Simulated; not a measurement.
**C₃H₁₀OSn: molecular dynamics (part 1 of 2)**

The run: molecular dynamics of C₃H₁₀OSn. Method and program: RKS PBE/def2-SVP.

It belongs to a series of runs on one base structure; here: dynamics from the last frame of an earlier run. Figures and captions count atoms from 1; the log counts them from 0 in places.

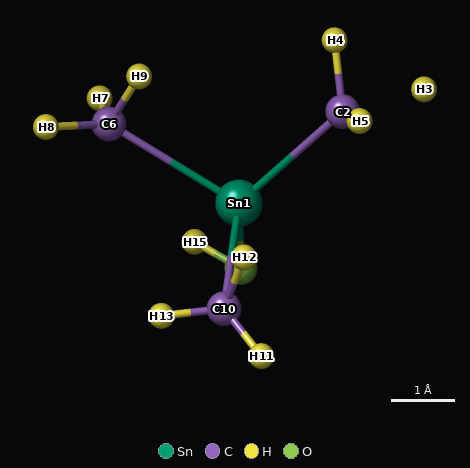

Figure 1. The input geometry (ball-and-stick view, seen at a tilt; atoms are numbered from 1 in the order of the input). Sticks mark near contacts. Bond lengths as drawn: C–H 1.02 to 1.26 Å, C–Sn 2.42 to 2.50 Å, H–O 1.00 Å and O–Sn 1.92 Å.

## The input
```yaml
crystal:
  periodic: [false, false, false]
  atoms:
    - { symbol: Sn, position_ang: [0.078967, -0.272924, -0.100302] }
    - { symbol: C, position_ang: [0.190015, 0.267213, 2.257418] }
    - { symbol: H, position_ang: [-0.441561, -0.155718, 3.420802] }
    - { symbol: H, position_ang: [1.134305, 0.053614, 2.894645] }
    - { symbol: H, position_ang: [0.038572, 1.389407, 2.555547] }
    - { symbol: C, position_ang: [2.413478, -0.376629, -0.851447] }
    - { symbol: H, position_ang: [2.696435, -1.429194, -0.869211] }
    - { symbol: H, position_ang: [3.137903, 0.416405, -1.517309] }
    - { symbol: H, position_ang: [2.742724, 0.091558, 0.116225] }
    - { symbol: C, position_ang: [-0.802529, 1.859856, -1.055587] }
    - { symbol: H, position_ang: [-1.702078, 2.488971, -1.004459] }
    - { symbol: H, position_ang: [-0.306313, 2.412808, -0.159354] }
    - { symbol: H, position_ang: [-0.214857, 2.000571, -1.876772] }
    - { symbol: O, position_ang: [-0.918483, -1.635475, -1.019983] }
    - { symbol: H, position_ang: [-0.173602, -2.19015, -1.396916] }
basis:
  gaussian: { orbitals: def2-SVP }
hamiltonian:
  xc: pbe
md:
  timestep: 0.25
  n_steps: 166
  ensemble: nve
  temperature: 500.0
  initial_velocities: maxwell_boltzmann
  seed: 682781
```

Launch command:
```bash
dft run input.yaml --threads 4 --pin off --max-ram 5120MiB --backend cpu --events-out ev --progress --plain --runs-dir out
```

## Log
```
Engine: dft, aarch64-unknown-linux-gnu
Functional definition: PBE
  parameter kappa = 0.804
  parameter beta = 0.06672455060314922
  exchange = pbe_x(kappa = kappa, mu = beta*pi^2/3)
  correlation = pbe_c(beta = beta)
1488 factors; their error is unknown
mean field evaluation 1: about -11112.9707 eV, gradient 9.9e1 eV
mean field evaluation 2: about -11045.0338 eV, gradient 1.8e2 eV
mean field evaluation 4: about -11135.4381 eV, gradient 2.8e1 eV
mean field evaluation 8: about -11137.2911 eV, gradient 2.2e-1 eV
mean field evaluation 16: about -11137.2484 eV, gradient 2.9e-3 eV
mean field -11137.24843278 eV, -409.2863308067 hartree, gradient 2.3e-5 eV, S^2 0.000000; 0 other end points of the search recorded, 0 dependent functions left out
the calculation of the forces begins
reference -11137.24847637 eV, -409.2863324084 hartree; 29, 29 occupied and 103, 103 virtual orbitals, 1488 factors
md step     0: t =     0.00 fs  T =   500.0 K  F+E_penalty+E_count = -11137.24843278 eV  E_kin = 0.840190 eV  conserved = -11136.40824279 eV  (31 SCF iters)
these checks for a lower state are left out or cut short: starts, cluster_reference, orbital_swaps, neighbouring_geometries, increment
1488 factors; their error is unknown
mean field -11137.27933786 eV, -409.2874665474 hartree, gradient 1.8e-5 eV, S^2 0.000000; 0 other end points of the search recorded, 0 dependent functions left out
the calculation of the forces begins
reference -11137.27938146 eV, -409.2874681494 hartree; 29, 29 occupied and 103, 103 virtual orbitals, 1488 factors
md step     1: t =     0.25 fs  T =   518.5 K  F+E_penalty+E_count = -11137.27933786 eV  E_kin = 0.871196 eV  conserved = -11136.40814188 eV  (33 SCF iters)
[... from here on the SCF iterations and repeated set-up lines of each step are left out, up to the last step ...]
md step     2: t =     0.50 fs  T =   551.7 K  F+E_penalty+E_count = -11137.33521108 eV  E_kin = 0.927077 eV  conserved = -11136.40813379 eV  (33 SCF iters)
md step     3: t =     0.75 fs  T =   599.8 K  F+E_penalty+E_count = -11137.41614895 eV  E_kin = 1.007922 eV  conserved = -11136.40822706 eV  (33 SCF iters)
md step     4: t =     1.00 fs  T =   661.9 K  F+E_penalty+E_count = -11137.52069770 eV  E_kin = 1.112283 eV  conserved = -11136.40841484 eV  (33 SCF iters)
md step     5: t =     1.25 fs  T =   736.3 K  F+E_penalty+E_count = -11137.64595830 eV  E_kin = 1.237278 eV  conserved = -11136.40867985 eV  (32 SCF iters)
md step     6: t =     1.50 fs  T =   820.6 K  F+E_penalty+E_count = -11137.78785372 eV  E_kin = 1.378851 eV  conserved = -11136.40900236 eV  (32 SCF iters)
md step     7: t =     1.75 fs  T =   911.7 K  F+E_penalty+E_count = -11137.94144477 eV  E_kin = 1.532078 eV  conserved = -11136.40936690 eV  (33 SCF iters)
md step     8: t =     2.00 fs  T =  1006.6 K  F+E_penalty+E_count = -11138.10119331 eV  E_kin = 1.691428 eV  conserved = -11136.40976505 eV  (32 SCF iters)
md step     9: t =     2.25 fs  T =  1101.5 K  F+E_penalty+E_count = -11138.26112690 eV  E_kin = 1.850932 eV  conserved = -11136.41019465 eV  (33 SCF iters)
md step    10: t =     2.50 fs  T =  1192.8 K  F+E_penalty+E_count = -11138.41492650 eV  E_kin = 2.004274 eV  conserved = -11136.41065211 eV  (33 SCF iters)
md step    11: t =     2.75 fs  T =  1276.4 K  F+E_penalty+E_count = -11138.55603295 eV  E_kin = 2.144909 eV  conserved = -11136.41112362 eV  (33 SCF iters)
md step    12: t =     3.00 fs  T =  1348.7 K  F+E_penalty+E_count = -11138.67790549 eV  E_kin = 2.266332 eV  conserved = -11136.41157394 eV  (33 SCF iters)
md step    13: t =     3.25 fs  T =  1406.0 K  F+E_penalty+E_count = -11138.77458294 eV  E_kin = 2.362644 eV  conserved = -11136.41193929 eV  (32 SCF iters)
md step    14: t =     3.50 fs  T =  1445.8 K  F+E_penalty+E_count = -11138.84164272 eV  E_kin = 2.429514 eV  conserved = -11136.41212871 eV  (31 SCF iters)
md step    15: t =     3.75 fs  T =  1467.2 K  F+E_penalty+E_count = -11138.87751231 eV  E_kin = 2.465469 eV  conserved = -11136.41204345 eV  (32 SCF iters)
md step    16: t =     4.00 fs  T =  1471.8 K  F+E_penalty+E_count = -11138.88484700 eV  E_kin = 2.473234 eV  conserved = -11136.41161308 eV  (32 SCF iters)
md step    17: t =     4.25 fs  T =  1464.3 K  F+E_penalty+E_count = -11138.87141540 eV  E_kin = 2.460565 eV  conserved = -11136.41085015 eV  (32 SCF iters)
md step    18: t =     4.50 fs  T =  1452.0 K  F+E_penalty+E_count = -11138.84974527 eV  E_kin = 2.439856 eV  conserved = -11136.40988958 eV  (32 SCF iters)
md step    19: t =     4.75 fs  T =  1443.7 K  F+E_penalty+E_count = -11138.83500602 eV  E_kin = 2.426027 eV  conserved = -11136.40897877 eV  (32 SCF iters)
md step    20: t =     5.00 fs  T =  1447.9 K  F+E_penalty+E_count = -11138.84133724 eV  E_kin = 2.432944 eV  conserved = -11136.40839279 eV  (32 SCF iters)
md step    21: t =     5.25 fs  T =  1469.6 K  F+E_penalty+E_count = -11138.87785527 eV  E_kin = 2.469547 eV  conserved = -11136.40830844 eV  (32 SCF iters)
md step    22: t =     5.50 fs  T =  1510.0 K  F+E_penalty+E_count = -11138.94610799 eV  E_kin = 2.537391 eV  conserved = -11136.40871660 eV  (32 SCF iters)
md step    23: t =     5.75 fs  T =  1565.6 K  F+E_penalty+E_count = -11139.04018630 eV  E_kin = 2.630748 eV  conserved = -11136.40943838 eV  (32 SCF iters)
md step    24: t =     6.00 fs  T =  1630.0 K  F+E_penalty+E_count = -11139.14926380 eV  E_kin = 2.739032 eV  conserved = -11136.41023196 eV  (32 SCF iters)
md step    25: t =     6.25 fs  T =  1696.1 K  F+E_penalty+E_count = -11139.26108424 eV  E_kin = 2.850175 eV  conserved = -11136.41090951 eV  (32 SCF iters)
md step    26: t =     6.50 fs  T =  1757.6 K  F+E_penalty+E_count = -11139.36475977 eV  E_kin = 2.953370 eV  conserved = -11136.41138939 eV  (32 SCF iters)
md step    27: t =     6.75 fs  T =  1809.4 K  F+E_penalty+E_count = -11139.45209085 eV  E_kin = 3.040411 eV  conserved = -11136.41168001 eV  (32 SCF iters)
md step    28: t =     7.00 fs  T =  1848.3 K  F+E_penalty+E_count = -11139.51760416 eV  E_kin = 3.105779 eV  conserved = -11136.41182566 eV  (32 SCF iters)
md step    29: t =     7.25 fs  T =  1872.3 K  F+E_penalty+E_count = -11139.55802339 eV  E_kin = 3.146158 eV  conserved = -11136.41186519 eV  (32 SCF iters)
md step    30: t =     7.50 fs  T =  1880.5 K  F+E_penalty+E_count = -11139.57176623 eV  E_kin = 3.159948 eV  conserved = -11136.41181816 eV  (32 SCF iters)
md step    31: t =     7.75 fs  T =  1872.8 K  F+E_penalty+E_count = -11139.55868296 eV  E_kin = 3.146992 eV  conserved = -11136.41169085 eV  (32 SCF iters)
md step    32: t =     8.00 fs  T =  1849.9 K  F+E_penalty+E_count = -11139.51996410 eV  E_kin = 3.108474 eV  conserved = -11136.41148969 eV  (33 SCF iters)
md step    33: t =     8.25 fs  T =  1813.2 K  F+E_penalty+E_count = -11139.45803718 eV  E_kin = 3.046807 eV  conserved = -11136.41123056 eV  (33 SCF iters)
md step    34: t =     8.50 fs  T =  1764.7 K  F+E_penalty+E_count = -11139.37632479 eV  E_kin = 2.965386 eV  conserved = -11136.41093836 eV  (33 SCF iters)
md step    35: t =     8.75 fs  T =  1706.9 K  F+E_penalty+E_count = -11139.27886918 eV  E_kin = 2.868228 eV  conserved = -11136.41064099 eV  (33 SCF iters)
md step    36: t =     9.00 fs  T =  1642.2 K  F+E_penalty+E_count = -11139.16991666 eV  E_kin = 2.759557 eV  conserved = -11136.41036003 eV  (33 SCF iters)
md step    37: t =     9.25 fs  T =  1573.1 K  F+E_penalty+E_count = -11139.05358323 eV  E_kin = 2.643477 eV  conserved = -11136.41010586 eV  (33 SCF iters)
md step    38: t =     9.50 fs  T =  1501.9 K  F+E_penalty+E_count = -11138.93368720 eV  E_kin = 2.523812 eV  conserved = -11136.40987526 eV  (33 SCF iters)
md step    39: t =     9.75 fs  T =  1430.7 K  F+E_penalty+E_count = -11138.81377756 eV  E_kin = 2.404123 eV  conserved = -11136.40965489 eV  (31 SCF iters)
md step    40: t =    10.00 fs  T =  1361.5 K  F+E_penalty+E_count = -11138.69731039 eV  E_kin = 2.287882 eV  conserved = -11136.40942793 eV  (33 SCF iters)
md step    41: t =    10.25 fs  T =  1296.5 K  F+E_penalty+E_count = -11138.58787549 eV  E_kin = 2.178694 eV  conserved = -11136.40918154 eV  (33 SCF iters)
md step    42: t =    10.50 fs  T =  1238.1 K  F+E_penalty+E_count = -11138.48936061 eV  E_kin = 2.080447 eV  conserved = -11136.40891381 eV  (33 SCF iters)
md step    43: t =    10.75 fs  T =  1188.6 K  F+E_penalty+E_count = -11138.40595629 eV  E_kin = 1.997320 eV  conserved = -11136.40863675 eV  (33 SCF iters)
md step    44: t =    11.00 fs  T =  1150.7 K  F+E_penalty+E_count = -11138.34195473 eV  E_kin = 1.933579 eV  conserved = -11136.40837546 eV  (34 SCF iters)
md step    45: t =    11.25 fs  T =  1126.6 K  F+E_penalty+E_count = -11138.30135938 eV  E_kin = 1.893197 eV  conserved = -11136.40816243 eV  (33 SCF iters)
md step    46: t =    11.50 fs  T =  1118.4 K  F+E_penalty+E_count = -11138.28738942 eV  E_kin = 1.879360 eV  conserved = -11136.40802940 eV  (33 SCF iters)
md step    47: t =    11.75 fs  T =  1127.1 K  F+E_penalty+E_count = -11138.30200203 eV  E_kin = 1.894004 eV  conserved = -11136.40799842 eV  (34 SCF iters)
md step    48: t =    12.00 fs  T =  1153.0 K  F+E_penalty+E_count = -11138.34555944 eV  E_kin = 1.937482 eV  conserved = -11136.40807749 eV  (33 SCF iters)
md step    49: t =    12.25 fs  T =  1195.2 K  F+E_penalty+E_count = -11138.41671680 eV  E_kin = 2.008458 eV  conserved = -11136.40825874 eV  (33 SCF iters)
md step    50: t =    12.50 fs  T =  1252.1 K  F+E_penalty+E_count = -11138.51254395 eV  E_kin = 2.104020 eV  conserved = -11136.40852399 eV  (33 SCF iters)
md step    51: t =    12.75 fs  T =  1321.1 K  F+E_penalty+E_count = -11138.62881412 eV  E_kin = 2.219963 eV  conserved = -11136.40885129 eV  (34 SCF iters)
md step    52: t =    13.00 fs  T =  1399.2 K  F+E_penalty+E_count = -11138.76035742 eV  E_kin = 2.351135 eV  conserved = -11136.40922202 eV  (33 SCF iters)
md step    53: t =    13.25 fs  T =  1482.8 K  F+E_penalty+E_count = -11138.90137232 eV  E_kin = 2.491747 eV  conserved = -11136.40962580 eV  (34 SCF iters)
md step    54: t =    13.50 fs  T =  1568.4 K  F+E_penalty+E_count = -11139.04561984 eV  E_kin = 2.635557 eV  conserved = -11136.41006318 eV  (34 SCF iters)
md step    55: t =    13.75 fs  T =  1652.0 K  F+E_penalty+E_count = -11139.18646825 eV  E_kin = 2.775924 eV  conserved = -11136.41054385 eV  (34 SCF iters)
md step    56: t =    14.00 fs  T =  1729.2 K  F+E_penalty+E_count = -11139.31680844 eV  E_kin = 2.905726 eV  conserved = -11136.41108264 eV  (33 SCF iters)
md step    57: t =    14.25 fs  T =  1795.6 K  F+E_penalty+E_count = -11139.42890603 eV  E_kin = 3.017215 eV  conserved = -11136.41169112 eV  (32 SCF iters)
md step    58: t =    14.50 fs  T =  1846.0 K  F+E_penalty+E_count = -11139.51431145 eV  E_kin = 3.101945 eV  conserved = -11136.41236665 eV  (32 SCF iters)
md step    59: t =    14.75 fs  T =  1875.1 K  F+E_penalty+E_count = -11139.56400852 eV  E_kin = 3.150935 eV  conserved = -11136.41307340 eV  (33 SCF iters)
md step    60: t =    15.00 fs  T =  1877.8 K  F+E_penalty+E_count = -11139.56906832 eV  E_kin = 3.155347 eV  conserved = -11136.41372114 eV  (33 SCF iters)
md step    61: t =    15.25 fs  T =  1849.5 K  F+E_penalty+E_count = -11139.52209509 eV  E_kin = 3.107942 eV  conserved = -11136.41415280 eV  (32 SCF iters)
md step    62: t =    15.50 fs  T =  1788.6 K  F+E_penalty+E_count = -11139.41961864 eV  E_kin = 3.005466 eV  conserved = -11136.41415235 eV  (33 SCF iters)
md step    63: t =    15.75 fs  T =  1697.1 K  F+E_penalty+E_count = -11139.26524135 eV  E_kin = 2.851741 eV  conserved = -11136.41350029 eV  (34 SCF iters)
md step    64: t =    16.00 fs  T =  1583.3 K  F+E_penalty+E_count = -11139.07263712 eV  E_kin = 2.660544 eV  conserved = -11136.41209337 eV  (33 SCF iters)
md step    65: t =    16.25 fs  T =  1461.9 K  F+E_penalty+E_count = -11138.86664945 eV  E_kin = 2.456566 eV  conserved = -11136.41008360 eV  (32 SCF iters)
md step    66: t =    16.50 fs  T =  1352.4 K  F+E_penalty+E_count = -11138.68052542 eV  E_kin = 2.272580 eV  conserved = -11136.40794532 eV  (32 SCF iters)
md step    67: t =    16.75 fs  T =  1274.8 K  F+E_penalty+E_count = -11138.54850898 eV  E_kin = 2.142159 eV  conserved = -11136.40635014 eV  (32 SCF iters)
md step    68: t =    17.00 fs  T =  1243.7 K  F+E_penalty+E_count = -11138.49577289 eV  E_kin = 2.089923 eV  conserved = -11136.40584948 eV  (33 SCF iters)
md step    69: t =    17.25 fs  T =  1263.8 K  F+E_penalty+E_count = -11138.53028554 eV  E_kin = 2.123719 eV  conserved = -11136.40656650 eV  (33 SCF iters)
md step    70: t =    17.50 fs  T =  1328.8 K  F+E_penalty+E_count = -11138.64096735 eV  E_kin = 2.232820 eV  conserved = -11136.40814704 eV  (32 SCF iters)
md step    71: t =    17.75 fs  T =  1424.0 K  F+E_penalty+E_count = -11138.80284209 eV  E_kin = 2.392841 eV  conserved = -11136.41000067 eV  (33 SCF iters)
md step    72: t =    18.00 fs  T =  1531.9 K  F+E_penalty+E_count = -11138.98580372 eV  E_kin = 2.574186 eV  conserved = -11136.41161801 eV  (33 SCF iters)
md step    73: t =    18.25 fs  T =  1636.4 K  F+E_penalty+E_count = -11139.16246748 eV  E_kin = 2.749733 eV  conserved = -11136.41273416 eV  (34 SCF iters)
md step    74: t =    18.50 fs  T =  1725.4 K  F+E_penalty+E_count = -11139.31257046 eV  E_kin = 2.899259 eV  conserved = -11136.41331193 eV  (31 SCF iters)
md step    75: t =    18.75 fs  T =  1791.6 K  F+E_penalty+E_count = -11139.42397093 eV  E_kin = 3.010529 eV  conserved = -11136.41344221 eV  (33 SCF iters)
md step    76: t =    19.00 fs  T =  1831.9 K  F+E_penalty+E_count = -11139.49159863 eV  E_kin = 3.078347 eV  conserved = -11136.41325180 eV  (33 SCF iters)
md step    77: t =    19.25 fs  T =  1846.5 K  F+E_penalty+E_count = -11139.51569175 eV  E_kin = 3.102833 eV  conserved = -11136.41285877 eV  (34 SCF iters)
md step    78: t =    19.50 fs  T =  1837.5 K  F+E_penalty+E_count = -11139.50003929 eV  E_kin = 3.087677 eV  conserved = -11136.41236241 eV  (32 SCF iters)
md step    79: t =    19.75 fs  T =  1808.3 K  F+E_penalty+E_count = -11139.45046066 eV  E_kin = 3.038621 eV  conserved = -11136.41183921 eV  (34 SCF iters)
md step    80: t =    20.00 fs  T =  1762.8 K  F+E_penalty+E_count = -11139.37359661 eV  E_kin = 2.962253 eV  conserved = -11136.41134317 eV  (34 SCF iters)
md step    81: t =    20.25 fs  T =  1705.0 K  F+E_penalty+E_count = -11139.27602922 eV  E_kin = 2.865124 eV  conserved = -11136.41090550 eV  (33 SCF iters)
md step    82: t =    20.50 fs  T =  1638.5 K  F+E_penalty+E_count = -11139.16375355 eV  E_kin = 2.753220 eV  conserved = -11136.41053338 eV  (34 SCF iters)
md step    83: t =    20.75 fs  T =  1566.2 K  F+E_penalty+E_count = -11139.04201008 eV  E_kin = 2.631796 eV  conserved = -11136.41021441 eV  (34 SCF iters)
md step    84: t =    21.00 fs  T =  1491.0 K  F+E_penalty+E_count = -11138.91541473 eV  E_kin = 2.505490 eV  conserved = -11136.40992486 eV  (34 SCF iters)
md step    85: t =    21.25 fs  T =  1415.5 K  F+E_penalty+E_count = -11138.78826167 eV  E_kin = 2.378621 eV  conserved = -11136.40964038 eV  (34 SCF iters)
md step    86: t =    21.50 fs  T =  1342.3 K  F+E_penalty+E_count = -11138.66483870 eV  E_kin = 2.255492 eV  conserved = -11136.40934677 eV  (33 SCF iters)
md step    87: t =    21.75 fs  T =  1273.9 K  F+E_penalty+E_count = -11138.54960392 eV  E_kin = 2.140559 eV  conserved = -11136.40904536 eV  (34 SCF iters)
md step    88: t =    22.00 fs  T =  1213.0 K  F+E_penalty+E_count = -11138.44713532 eV  E_kin = 2.038382 eV  conserved = -11136.40875361 eV  (33 SCF iters)
md step    89: t =    22.25 fs  T =  1162.4 K  F+E_penalty+E_count = -11138.36185015 eV  E_kin = 1.953352 eV  conserved = -11136.40849821 eV  (34 SCF iters)
md step    90: t =    22.50 fs  T =  1124.3 K  F+E_penalty+E_count = -11138.29758759 eV  E_kin = 1.889281 eV  conserved = -11136.40830648 eV  (34 SCF iters)
md step    91: t =    22.75 fs  T =  1100.3 K  F+E_penalty+E_count = -11138.25719502 eV  E_kin = 1.848999 eV  conserved = -11136.40819554 eV  (34 SCF iters)
md step    92: t =    23.00 fs  T =  1091.5 K  F+E_penalty+E_count = -11138.24226286 eV  E_kin = 1.834095 eV  conserved = -11136.40816763 eV  (33 SCF iters)
md step    93: t =    23.25 fs  T =  1097.9 K  F+E_penalty+E_count = -11138.25308372 eV  E_kin = 1.844873 eV  conserved = -11136.40821095 eV  (34 SCF iters)
md step    94: t =    23.50 fs  T =  1119.1 K  F+E_penalty+E_count = -11138.28882366 eV  E_kin = 1.880517 eV  conserved = -11136.40830627 eV  (33 SCF iters)
md step    95: t =    23.75 fs  T =  1154.1 K  F+E_penalty+E_count = -11138.34781196 eV  E_kin = 1.939378 eV  conserved = -11136.40843432 eV  (34 SCF iters)
md step    96: t =    24.00 fs  T =  1201.7 K  F+E_penalty+E_count = -11138.42783161 eV  E_kin = 2.019248 eV  conserved = -11136.40858345 eV  (33 SCF iters)
md step    97: t =    24.25 fs  T =  1260.2 K  F+E_penalty+E_count = -11138.52631089 eV  E_kin = 2.117560 eV  conserved = -11136.40875115 eV  (31 SCF iters)
md step    98: t =    24.50 fs  T =  1327.9 K  F+E_penalty+E_count = -11138.64038315 eV  E_kin = 2.231440 eV  conserved = -11136.40894296 eV  (34 SCF iters)
md step    99: t =    24.75 fs  T =  1403.1 K  F+E_penalty+E_count = -11138.76683368 eV  E_kin = 2.357666 eV  conserved = -11136.40916725 eV  (34 SCF iters)
md step   100: t =    25.00 fs  T =  1483.3 K  F+E_penalty+E_count = -11138.90199395 eV  E_kin = 2.492561 eV  conserved = -11136.40943297 eV  (33 SCF iters)
md step   101: t =    25.25 fs  T =  1566.2 K  F+E_penalty+E_count = -11139.04163392 eV  E_kin = 2.631888 eV  conserved = -11136.40974611 eV  (34 SCF iters)
md step   102: t =    25.50 fs  T =  1648.9 K  F+E_penalty+E_count = -11139.18089374 eV  E_kin = 2.770784 eV  conserved = -11136.41010946 eV  (33 SCF iters)
md step   103: t =    25.75 fs  T =  1728.0 K  F+E_penalty+E_count = -11139.31426692 eV  E_kin = 2.903745 eV  conserved = -11136.41052209 eV  (32 SCF iters)
md step   104: t =    26.00 fs  T =  1800.0 K  F+E_penalty+E_count = -11139.43564149 eV  E_kin = 3.024663 eV  conserved = -11136.41097866 eV  (32 SCF iters)
md step   105: t =    26.25 fs  T =  1860.9 K  F+E_penalty+E_count = -11139.53841563 eV  E_kin = 3.126950 eV  conserved = -11136.41146540 eV  (32 SCF iters)
md step   106: t =    26.50 fs  T =  1906.6 K  F+E_penalty+E_count = -11139.61573740 eV  E_kin = 3.203782 eV  conserved = -11136.41195523 eV  (31 SCF iters)
md step   107: t =    26.75 fs  T =  1933.2 K  F+E_penalty+E_count = -11139.66094354 eV  E_kin = 3.248543 eV  conserved = -11136.41240092 eV  (31 SCF iters)
md step   108: t =    27.00 fs  T =  1937.4 K  F+E_penalty+E_count = -11139.66829338 eV  E_kin = 3.255565 eV  conserved = -11136.41272818 eV  (31 SCF iters)
md step   109: t =    27.25 fs  T =  1917.0 K  F+E_penalty+E_count = -11139.63407668 eV  E_kin = 3.221239 eV  conserved = -11136.41283813 eV  (31 SCF iters)
md step   110: t =    27.50 fs  T =  1871.9 K  F+E_penalty+E_count = -11139.55804712 eV  E_kin = 3.145423 eV  conserved = -11136.41262432 eV  (31 SCF iters)
md step   111: t =    27.75 fs  T =  1804.9 K  F+E_penalty+E_count = -11139.44491324 eV  E_kin = 3.032904 eV  conserved = -11136.41200968 eV  (31 SCF iters)
md step   112: t =    28.00 fs  T =  1722.4 K  F+E_penalty+E_count = -11139.30534331 eV  E_kin = 2.894345 eV  conserved = -11136.41099858 eV  (31 SCF iters)
md step   113: t =    28.25 fs  T =  1634.2 K  F+E_penalty+E_count = -11139.15573462 eV  E_kin = 2.746008 eV  conserved = -11136.40972627 eV  (30 SCF iters)
md step   114: t =    28.50 fs  T =  1551.8 K  F+E_penalty+E_count = -11139.01609711 eV  E_kin = 2.607639 eV  conserved = -11136.40845858 eV  (30 SCF iters)
md step   115: t =    28.75 fs  T =  1486.9 K  F+E_penalty+E_count = -11138.90608419 eV  E_kin = 2.498562 eV  conserved = -11136.40752187 eV  (31 SCF iters)
md step   116: t =    29.00 fs  T =  1447.9 K  F+E_penalty+E_count = -11138.84022224 eV  E_kin = 2.433049 eV  conserved = -11136.40717305 eV  (30 SCF iters)
md step   117: t =    29.25 fs  T =  1438.2 K  F+E_penalty+E_count = -11138.82416629 eV  E_kin = 2.416682 eV  conserved = -11136.40748466 eV  (29 SCF iters)
```

Timing: the PBE/def2-SVP dynamics run behind this (15 atoms in its input) needed 4.3 min (wall time) on 4 threads of Arm Neoverse V1, with a peak memory of 0.18 GiB. The host was shared, so the time is rough. The program was a development build.
